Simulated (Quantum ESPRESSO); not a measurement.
# WSeS: electron bands

A single layer of WSeS with a hexagonal cell, 3.3 Å from its lowest to its highest nuclei, a = 3.253 Å in the plane. The bands below were computed with PBE in Quantum ESPRESSO (a plane-wave cutoff of 1415 eV). Dots are the computed points. Zero is the top of the valence band.

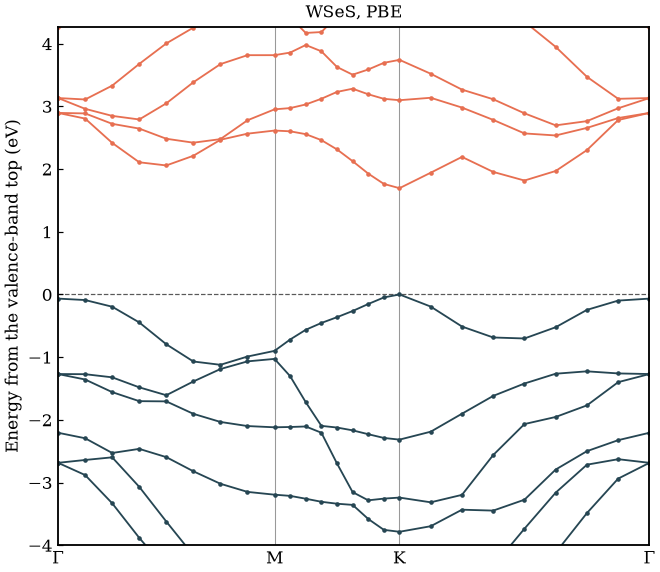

Both band edges lie at K on this path. The smallest gap on the path, 1.70 eV, is a vertical one to within 0.01 eV. Gaps from PBE tend to fall short of measured ones, often by a third or more. Spin–orbit coupling is left out.

| point | highest filled (eV) | lowest empty (eV) | difference (eV) |
| --- | --- | --- | --- |
| Γ | −0.07 | 2.90 | 2.96 |
| M | −0.90 | 2.61 | 3.51 |
| K | 0.00 | 1.70 | 1.70 |

Wall times in the study that this comes from, which may hold more runs than are used here (Quantum ESPRESSO's pw.x, PBE, WSeS, 3 atoms, cutoff 104 Ry), all on 4 MPI ranks of Arm Neoverse V1, shared host:

| run | k-mesh | wall time |
| --- | --- | --- |
| SCF | 12×12×1 | 51 s |
| bands at fixed density | – | 19 s |

Each time is that of one step. Some steps read the files of earlier runs, which need not all be listed here.

[This study's Quantum ESPRESSO runs used version 7.5.]
